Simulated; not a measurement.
# In16SbAs15: levels at named points

Aim: the gap, band edges and levels at named points of In16SbAs15.

Method: DFT PBEsol, scalar-relativistic, plane waves, PAW.

That is the level of the relaxation; later steps name their own.

## Step 1: Starting point

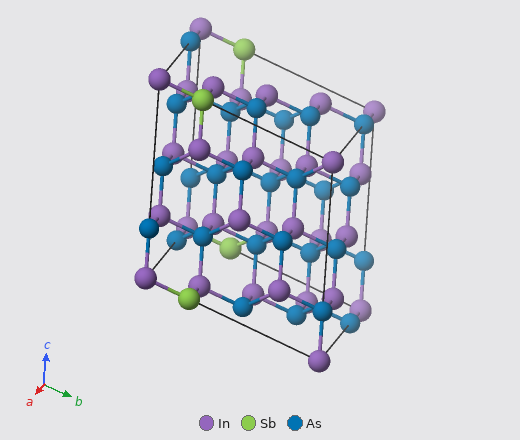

Start, viewed slightly off an axis; indium purple, antimony green, arsenic blue. Atoms on the faces are drawn again on the opposite ones.

Coordinates:

```cif
data_structure
_symmetry_space_group_name_H-M 'I-43m'
_symmetry_Int_Tables_number 217
_cell_length_a 12.1106
_cell_length_b 12.1106
_cell_length_c 12.1106
_cell_angle_alpha 90.000
_cell_angle_beta 90.000
_cell_angle_gamma 90.000
_cell_volume 1776.21
loop_
_atom_site_label
_atom_site_type_symbol
_atom_site_symmetry_multiplicity
_atom_site_Wyckoff_symbol
_atom_site_fract_x
_atom_site_fract_y
_atom_site_fract_z
_atom_site_occupancy
In1 In 8 c 0.37500 0.62500 0.37500 1
In2 In 24 g 0.62500 0.12500 0.12500 1
Sb1 Sb 2 a 0.50000 0.50000 0.50000 1
As1 As 24 g 0.75000 0.00000 0.25000 1
As2 As 6 b 0.50000 0.00000 0.50000 1
```

## Step 2: Probe: one point at the start

Input file input.yaml:

```yaml
crystal:
  lattice:
    - [-6.05528665, -6.05528665, 6.05528665]
    - [6.05528665, 6.05528665, 6.05528665]
    - [-6.05528665, 6.05528665, -6.05528665]
  atoms:
    - { symbol: In, position: [0.0, 0.0, 0.0] }
    - { symbol: In, position: [0.25, 0.0, 0.75] }
    - { symbol: In, position: [0.0, 0.25, 0.75] }
    - { symbol: In, position: [0.5, 0.0, 0.5] }
    - { symbol: In, position: [0.25, 0.25, 0.5] }
    - { symbol: In, position: [0.0, 0.5, 0.5] }
    - { symbol: In, position: [0.75, 0.0, 0.25] }
    - { symbol: In, position: [0.5, 0.25, 0.25] }
    - { symbol: In, position: [0.25, 0.5, 0.25] }
    - { symbol: In, position: [0.0, 0.75, 0.25] }
    - { symbol: In, position: [0.75, 0.25, 0.0] }
    - { symbol: In, position: [0.5, 0.5, 0.0] }
    - { symbol: In, position: [0.25, 0.75, 0.0] }
    - { symbol: In, position: [0.75, 0.5, 0.75] }
    - { symbol: In, position: [0.5, 0.75, 0.75] }
    - { symbol: In, position: [0.75, 0.75, 0.5] }
    - { symbol: Sb, position: [0.0, 0.25, 0.0] }
    - { symbol: As, position: [0.25, 0.25, 0.75] }
    - { symbol: As, position: [0.0, 0.5, 0.75] }
    - { symbol: As, position: [0.5, 0.25, 0.5] }
    - { symbol: As, position: [0.25, 0.5, 0.5] }
    - { symbol: As, position: [0.0, 0.75, 0.5] }
    - { symbol: As, position: [0.75, 0.25, 0.25] }
    - { symbol: As, position: [0.5, 0.5, 0.25] }
    - { symbol: As, position: [0.25, 0.75, 0.25] }
    - { symbol: As, position: [0.0, 0.0, 0.25] }
    - { symbol: As, position: [0.75, 0.5, 0.0] }
    - { symbol: As, position: [0.5, 0.75, 0.0] }
    - { symbol: As, position: [0.25, 0.0, 0.0] }
    - { symbol: As, position: [0.75, 0.75, 0.75] }
    - { symbol: As, position: [0.5, 0.0, 0.75] }
    - { symbol: As, position: [0.75, 0.0, 0.5] }
basis:
  ecutwfc: 420
kpoints:
  mp_grid: { grid: [2, 2, 2] }
hamiltonian:
  xc: pbesol
scf:
  occupations: { method: gaussian, width: 0.1 }
output:
  forces: true
  stress: true
  eigenvalues: true
```

Run with:

```sh
$ dft run input.yaml --threads 8 --pin off --max-ram 22528MiB --backend cpu --events-out ev --progress --plain --runs-dir out
```

Output:

```text
Warning: RAYON_NUM_THREADS=8 ignored (pool sized by the plan → 8); use --threads N
Engine: dft, aarch64-unknown-linux-gnu
Pseudopotentials: kind: paw
Pseudopotential: In, paw, valence charge 13, recommended cutoff 420 eV (normal), In.paw
Pseudopotential: Sb, paw, valence charge 15, recommended cutoff 420 eV (normal), Sb.paw
Pseudopotential: As, paw, valence charge 15, recommended cutoff 420 eV (normal), As.paw
Functional definition: PBEsol
  exchange = pbesol_x
  correlation = pbesol_c
Crystal: 32 atoms, lattice volume = 888.105 Å³
Basis set: ecut = 420 eV, 17357 PW (Γ), exchange–correlation on 144×144×144 points (8 copies of the dense FFT grid, shifted against one another)
Bands: 269, of which v1, the nominal top of the filled ones, is band 224 counted from 1 (223 counted from 0)
Symmetry: 24 space group operations
Space group: I-43m (ITA 217), of the structure as read, at distance tolerance 9.6e-5 Å
k-points: 3 of 8
Non-local potential: In, projectors of the file, l = 0: 2, l = 1: 2, l = 2: 2, l = 3: 2
Non-local potential: Sb, projectors of the file, l = 0: 2, l = 1: 2, l = 2: 2, l = 3: 2
Non-local potential: As, projectors of the file, l = 0: 2, l = 1: 2, l = 2: 3, l = 3: 1
PAW form: soft (Blöchl's): semilocal exchange-correlation on the pseudo side does not see the compensation charge
PAW frozen core: In, regenerated for the run's functional, and the local potential with it (the file was generated under x = pbe(κ = 0.804, μ = 0.2195149727645171), c = pbe(β = 0.06672455060314922))
PAW frozen core: Sb, regenerated for the run's functional, and the local potential with it (the file was generated under x = pbe(κ = 0.804, μ = 0.2195149727645171), c = pbe(β = 0.06672455060314922))
PAW frozen core: As, regenerated for the run's functional, and the local potential with it (the file was generated under x = pbe(κ = 0.804, μ = 0.2195149727645171), c = pbe(β = 0.06672455060314922))
PAW one-centre angular grid: In, 590 points (default); XC on 64 Gauss nodes
PAW one-centre angular grid: Sb, 590 points (default); XC on 64 Gauss nodes
PAW one-centre angular grid: As, 590 points (default); XC on 64 Gauss nodes
Initial density: superposition of atomic densities (neutral atoms: chi_scale 0, normalization atom), corrected by the library's trained network
Initial wavefunctions: pseudopotential atomic-orbital guess
Functional: x = pbesol(κ = 0.804, μ = 0.12345679012345678), c = pbesol(β = 0.046)
SCF iter   1: F=—  HF=-167015.474631 eV  |F-HF|=—  |Δ(HF+E_count)|=         —  Δρ=4.75e-3  dr2=3.09e-1  ethr=1.77e-3  ⟨swp⟩=5.7  Hψ=3167  notcnv=0  defer=18
preconditioner: auto → LDOS  [insulator: Δε(μ)=0.763 eV  Ē_g=13.748 eV  σ=0.100 eV  W_gap=0.67  n_scr=224 (ndim 8)  ℏωp=21.1 eV  f_vac=0.102  D(μ)=3.86/eV (n_scr^D=12)  ε∞_Penn≈3.4  β→1.0]
SCF iter   2: F=—  HF=-167015.439965 eV  |F-HF|=—  |Δ(HF+E_count)|=   3.47e-2  Δρ=3.33e-3  dr2=1.42e-1  ethr=6.89e-5  ⟨swp⟩=2.0  Hψ=1621  notcnv=0  defer=116
SCF iter   3: F=—  HF=-167015.375122 eV  |F-HF|=—  |Δ(HF+E_count)|=   6.48e-2  Δρ=3.24e-4  dr2=1.32e-3  ethr=3.17e-5  ⟨swp⟩=2.0  Hψ=1364  notcnv=0  defer=89
automatic band count: iteration 3 solves 260 bands in place of 269: the levels show a gap, and the empty bands left out lie too high to hold charge; the band table lists the bands solved (type scf.n_extra_bands for more)
SCF iter   4: F=—  HF=-167015.374041 eV  |F-HF|=—  |Δ(HF+E_count)|=   1.08e-3  Δρ=1.08e-4  dr2=1.21e-4  ethr=2.95e-7  ⟨swp⟩=2.0  Hψ=1364  notcnv=0  defer=89
SCF iter   5: F=—  HF=-167015.374080 eV  |F-HF|=—  |Δ(HF+E_count)|=   3.87e-5  Δρ=3.50e-5  dr2=4.01e-5  ethr=2.70e-8  ⟨swp⟩=2.0  Hψ=1139  notcnv=0  defer=89
SCF iter   6: F=—  HF=-167015.373869 eV  |F-HF|=—  |Δ(HF+E_count)|=   2.11e-4  Δρ=8.37e-6  dr2=8.86e-7  ethr=8.96e-9  ⟨swp⟩=2.0  Hψ=1106  notcnv=0  defer=89
SCF iter   7: F=-167015.373869 eV  HF=-167015.373869 eV  |F-HF|=2.16e-8  |Δ(HF+E_count)|=   2.70e-8  Δρ=2.90e-6  dr2=5.95e-8  ethr=2.23e-11  ⟨swp⟩=10.3  Hψ=3651  notcnv=0
SCF 1 converged in 7 iterations: F = -167015.373869 eV  dr2 = 5.95e-8
SCF converged after 7 iterations
Free energy (F): -167015.373869 eV
Harris-Foulkes:  -167015.373869 eV  (|F-HF|=2.16e-8)
Internal energy: -167015.354531 eV  (E = F + TS)
E sigma→0 (E₀):  -167015.364200 eV
Entropy (-TS):   -0.019338 eV (-0.604 meV/atom)
Fermi energy:    7.837317 eV
--- Per-component energies (eV) ---
  E_band       = -4953.348760
  E_kinetic    = 5665.535937
  E_local      = -52192.079835  (includes V_loc(G=0)·N_el)
  E_nonlocal   = -3762.882686
  E_hartree    = 25056.257931
  E_xc         = -4735.140470
  E_vxc        = -2886.569656  (∫ρ·V_xc dr)
  E_paw        = -96749.678391  (= ΣΔE_a)
  E_vpaw       = -1889.877202  (= ΣTr[D̂ρ^β])
  E_aug_tail   = 0.000528  (compensation charges beyond the density's cutoff)
  E_ewald      = -40315.970274
  E_core_change = 18.602727  (= ΣΔE_core)
  E_smearing   = -0.019338  (= −TS)
  E_closure    = 0.000000  (closes the sum)
  Σ components = -167015.373869   (vs F -167015.373869, Δ=0.00e0)
--- Forces (eV/Å), atoms counted from 1 ---
  atom   1  In    -0.75972114    -0.75972114    -0.75972114
  atom   2  In     0.00210140    -0.01397854    -0.00210140
  atom   3  In     0.75972114    -0.75972114     0.75972114
  atom   4  In     0.01397854     0.00210140     0.00210140
  atom   5  In    -0.01397854    -0.00210140     0.00210140
  atom   6  In     0.00210140     0.01397854     0.00210140
  atom   7  In     0.00210140    -0.00210140    -0.01397854
  atom   8  In    -0.01397854     0.00210140    -0.00210140
  atom   9  In    -0.75972114     0.75972114     0.75972114
  atom  10  In    -0.00210140     0.01397854    -0.00210140
  atom  11  In     0.75972114     0.75972114    -0.75972114
  atom  12  In     0.00210140     0.00210140     0.01397854
  atom  13  In    -0.00210140    -0.00210140     0.01397854
  atom  14  In     0.01397854    -0.00210140    -0.00210140
  atom  15  In    -0.00210140     0.00210140    -0.01397854
  atom  16  In    -0.00210140    -0.01397854     0.00210140
  atom  17  Sb    -0.00000000    -0.00000000    -0.00000000
  atom  18  As     0.02814721    -0.02254715     0.02254715
  atom  19  As     0.02254715    -0.02814721     0.02254715
  atom  20  As    -0.00000000    -0.00000000    -0.00000000
  atom  21  As    -0.02254715     0.02254715     0.02814721
  atom  22  As    -0.00000000    -0.00000000     0.00000000
  atom  23  As     0.02814721     0.02254715    -0.02254715
  atom  24  As    -0.02254715     0.02814721     0.02254715
  atom  25  As    -0.02814721     0.02254715     0.02254715
  atom  26  As    -0.02254715    -0.02814721    -0.02254715
  atom  27  As     0.02254715     0.02254715    -0.02814721
  atom  28  As     0.00000000    -0.00000000    -0.00000000
  atom  29  As    -0.02254715    -0.02254715    -0.02814721
  atom  30  As    -0.02814721    -0.02254715    -0.02254715
  atom  31  As     0.02254715     0.02814721    -0.02254715
  atom  32  As     0.02254715    -0.02254715     0.02814721
  max |Σ_I F_I| component: 1.11e-16 eV/Å
--- Stress (GPa, compression-positive) ---
        1.952658      -0.000000      -0.000000
       -0.000000       1.952658       0.000000
        0.000000       0.000000       1.952658
  P = ⅓ Tr σ = 1.9527 GPa (19.527 kbar)
--- Band table (eV) ---
  k-point 0: bands = ["-27.2265", "-27.2265", "-27.2265", "-27.2263", "-27.2263", "-27.2263", "-27.2263", "-27.2263", "-27.2262", "-27.2262", "-27.2262", "-27.2262", "-27.2257", "-27.2257", "-27.2257", "-27.2256", "-27.2256", "-27.2256", "-27.2256", "-27.2255", "-27.2255", "-27.2255", "-27.2255", "-27.2255", "-27.2255", "-27.2255", "-27.2255", "-27.2255", "-27.2255", "-27.2255", "-27.2254", "-27.2254", "-27.2254", "-27.2253", "-27.2253", "-27.2253", "-27.2184", "-27.2181", "-27.2181", "-27.2181", "-27.2181", "-27.2181", "-27.2181", "-27.2181", "-27.2181", "-27.2181", "-27.2180", "-27.2180", "-27.2177", "-27.2177", "-27.2176", "-27.2176", "-27.2176", "-27.2176", "-27.2176", "-27.2176", "-27.2176", "-27.2176", "-27.2176", "-27.2172", "-27.2147", "-27.2147", "-27.2147", "-27.2147", "-27.2147", "-27.2147", "-27.2143", "-27.2143", "-27.2143", "-27.2069", "-27.2069", "-27.2069", "-27.2064", "-27.2064", "-27.2064", "-20.7792", "-20.7792", "-20.7792", "-20.7427", "-20.7427", "-6.8478", "-6.7573", "-6.7573", "-6.7120", "-6.7120", "-6.7120", "-6.7062", "-6.7062", "-6.7062", "-6.7059", "-6.6970", "-6.6970", "-6.6970", "-6.6640", "-6.6640", "-6.6150", "-6.6150", "-6.6150", "-6.5680", "-6.5680", "-6.5606", "-6.5606", "-6.5606", "-6.5459", "-6.5459", "-6.5459", "-6.5367", "-6.5367", "-6.5367", "-6.5254", "-6.5254", "-6.5254", "-6.5241", "-6.5241", "-6.5181", "-6.5181", "-6.5181", "-6.5027", "-6.5005", "-6.5005", "-6.5005", "-6.4996", "-6.4996", "-6.4996", "-6.4994", "-6.4897", "-6.4897", "-6.4888", "-6.4888", "-6.4888", "-6.4686", "-6.4686", "-6.4686", "-6.4680", "-6.4680", "-6.4680", "-6.4404", "-6.4404", "-6.4404", "-6.4169", "-6.4169", "-6.4169", "-6.4165", "-6.4161", "-6.4161", "-6.4146", "-6.4146", "-6.4146", "-6.4144", "-6.4144", "-6.4144", "-6.4139", "-6.4139", "-6.4132", "-6.4132", "-6.4132", "-6.4123", "-6.3968", "-6.3968", "-6.3968", "-4.0817", "-2.7175", "-2.7175", "-2.7175", "-2.7062", "-2.7062", "-2.7062", "-2.7041", "-2.7041", "-2.7041", "-2.6923", "-2.6923", "-2.4048", "-2.0812", "-2.0812", "-1.7591", "1.8806", "1.8806", "1.8806", "2.6758", "2.6758", "2.6758", "2.7892", "2.7892", "2.7908", "2.7908", "2.7908", "2.7917", "2.7917", "2.7917", "3.0019", "4.8673", "4.8673", "4.8673", "4.9256", "4.9256", "4.9256", "4.9292", "4.9292", "4.9383", "4.9399", "4.9399", "4.9399", "5.4411", "5.4411", "5.4411", "5.4425", "5.4425", "5.4425", "6.7175", "6.7175", "6.7289", "6.7289", "6.7289", "6.7371", "6.7383", "6.7383", "6.7383", "6.7703", "6.7703", "6.7703", "7.5657", "7.8068", "7.8068", "7.8068", "9.1810", "9.1810", "9.2903", "9.7405", "9.7406", "9.7406", "10.2882", "10.2882", "10.2917", "10.2917", "10.2917", "10.3040", "10.3040", "10.3040", "10.3153", "10.3153", "10.3153", "10.6603", "11.6109", "11.6109", "11.6109", "12.6337", "12.6337", "12.6655", "12.6655", "12.6655", "12.6917", "12.6976", "12.6976", "12.6976", "12.7521", "12.7521", "12.7521", "12.9583", "12.9583"]
[... 2 lines left out ...]
```

Run time: 7.1 s. Hardware: 8 threads of Arm Neoverse V2, shared host; peak memory 3.4 GiB.

From the probe: pressure 2.0 GPa, largest force 1.32 eV/Å, gap on this mesh none (metal). With stress or forces this large, a rough relaxation on a coarse mesh goes ahead of the careful one.

[end of part 1 of 4]
